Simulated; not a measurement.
# Redistribution: C2H2BrF + C3H2F4 → C2H3Br + C3HF5

Species: C2H2BrF `C=C(F)Br`, singlet; C3H2F4 (2,3,3,3-tetrafluoropropene) `C=C(F)C(F)(F)F`, singlet; C2H3Br (vinyl bromide) `C=CBr`, singlet; C3HF5 `F/C=C(\F)C(F)(F)F`, singlet. The partners trade F for H; both sit on C, so the bond types are kept.

Shapes, held fixed at every level: PBE0-D4/def2-TZVP. Programs: an electronic-structure code. Electronic energies: no zero-point or thermal term.

```csv
level,kind,ΔE (kJ/mol),less CCSD(T)/def2-TZVPP
r2SCAN-D4/def2-TZVPP,meta-GGA,+25.4,+4.7
B3LYP-D4/def2-TZVPP,global hybrid,+21.5,+0.8
r2SCAN0-D4/def2-TZVPP,global hybrid,+23.7,+3.0
wB97X-V/def2-TZVPP,range-separated hybrid,+22.6,+1.9
B2PLYP/def2-TZVPP,double hybrid,+21.5,+0.8
CCSD/def2-TZVPP,coupled cluster or CI,+19.8,-0.9
CCSD(T)/def2-TZVPP,coupled cluster or CI,+20.7,0.0
```

The highest level, CCSD(T)/def2-TZVPP, gives ΔE = +20.7 kJ/mol; the levels span +19.8 to +25.4. The column of differences is taken from that level and isn't an error. No measured value is set beside it here. Relativity is left out for Br. Outer-core shells of Br are correlated, in sets that cover them unevenly.

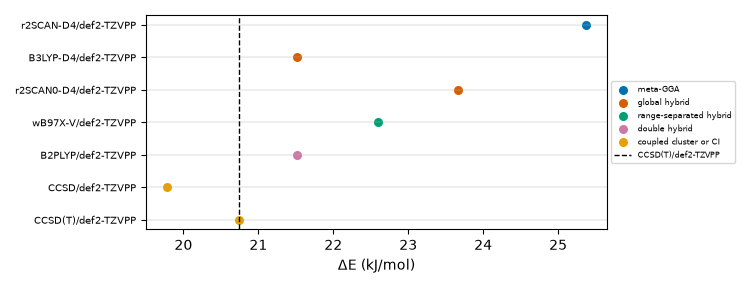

The values of the table, level by level.

Time and hardware: 27 timed runs behind this (inputs of 6 to 9 atoms) needed 1.4 s to 5.1 min of wall time each (median 5.5 s), on 2 to 8 threads of Arm Neoverse V1 or Arm Neoverse V2 (where recorded), plus one NVIDIA H100 GPU for one of the runs. Some hosts and some GPUs were shared with other jobs. The program was a development build.
